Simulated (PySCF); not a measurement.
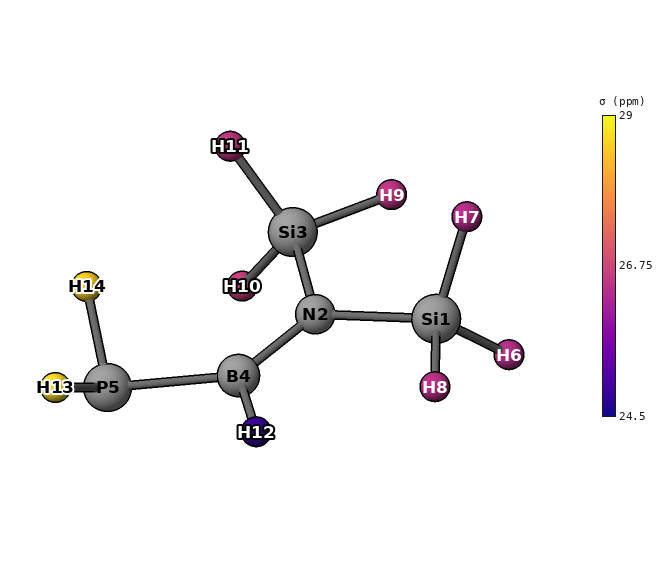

Atoms are coloured by their isotropic NMR shieldings (H only, the others grey). The computed structure is the end point of a PBE0-D3(BJ)/def2-SVP optimisation. No frequency run is at hand to confirm it as a minimum. Level of theory: GIAO PBE0/pcSseg-1 NMR shielding, non-relativistic, IEF-PCM chloroform (PySCF 2.14.0).

Give the isotropic NMR shieldings of the H atoms atom by atom.

```json
{"atom": "H6", "σ (ppm)": "26.40"}
{"atom": "H7", "σ (ppm)": "26.39"}
{"atom": "H8", "σ (ppm)": "26.44"}
{"atom": "H9", "σ (ppm)": "26.52"}
{"atom": "H10", "σ (ppm)": "26.65"}
{"atom": "H11", "σ (ppm)": "26.53"}
{"atom": "H12", "σ (ppm)": "24.89"}
{"atom": "H13", "σ (ppm)": "28.67"}
{"atom": "H14", "σ (ppm)": "28.53"}
```

The PBE0/pcSseg-1 NMR shielding run behind this (14 atoms in its input) took 15 s of wall time on one thread (processor not recorded).
